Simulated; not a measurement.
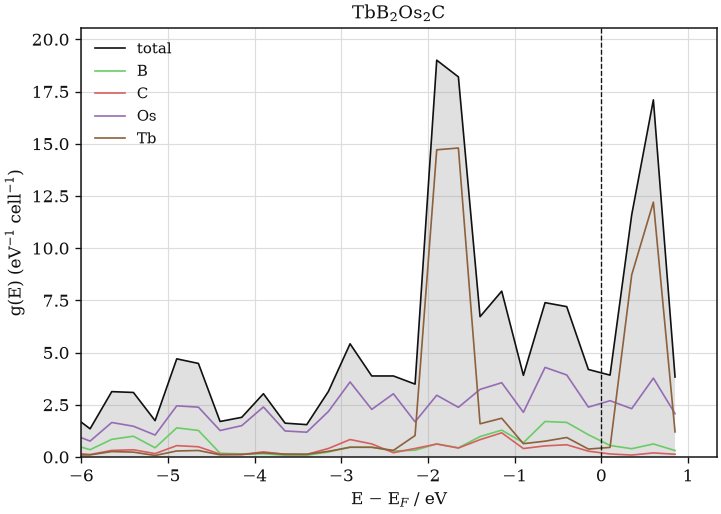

Density of states. Energies are counted from the Fermi level. The partial curves are projected on Löwdin-orthogonalised atomic shells.

The input:

```
crystal:
  lattice:
    - [3.718141, 0.0, 0.0]
    - [0.035131, -3.737746, 0.0]
    - [0.0, 0.0, 21.22327]
  atoms:
    - { symbol: C, position: [0.181986, 0.212329, 0.48029511] }
    - { symbol: B, position: [0.199126, 0.182644, 0.40050379] }
    - { symbol: B, position: [0.183276, 0.177068, 0.5492905] }
    - { symbol: Tb, position: [0.688423, 0.717653, 0.47747871] }
    - { symbol: Os, position: [0.701831, 0.196136, 0.59904157] }
    - { symbol: Os, position: [0.190395, 0.64755, 0.59949621] }
kpoints:
  mp_grid: { grid: [5, 5, 1], shift: [0.0, 0.5, 0.0] }
magnetization:
  spin_polarized: false
scf:
  occupations: { method: gaussian, width: 0.0213 }
  lower_state_search: "off"
  max_iter: 200
hamiltonian:
  pseudopotentials: { kind: paw }
  xc: r2scan
efield:
  axis: 3
  dipole_correction: true
  amplitude: -0.114
basis:
  ecutwfc: 500
  fft_grid_basis: typed
output:
  forces: true
  stress: true
  eigenvalues: true
  populations: true
  elf: true
  write_potential: true
  volumetric_format: npy
  dos:
    e_range: [-12, 8]
    de: 0.05
    projected: { site_lists: { B: [B], C: [C], Os: [Os], Tb: [Tb] } }
    method: { smearing: { sigma: 0.1, scheme: gaussian } }
  write_potential_components: true
checkpoint:
  read: saved_state
```

Metal or insulator, and how many states lie at the Fermi level?

It is a metal. The density of states at the Fermi level isn't well fixed here: it changes fast, and within 0.3 eV it runs from 3.9 to 10 per eV and cell.

What carries the states at the Fermi level?

By projected weight, the states within 0.3 eV of the Fermi level are Os (65 %) and B (20 %).

The open f shell carries no moment in this run, so this isn't likely the ground state. This magnetic state lies 959 meV an atom above the lowest one found. The atoms aren't at rest in this cell (largest force 7.0 eV/Å), so the relaxed material can differ. Spin-orbit coupling is left out, which matters for Os and Tb.

Time and hardware: the run behind this (6 atoms in its input) took 85 s of wall time on one thread (processor not recorded). The program was a development build.
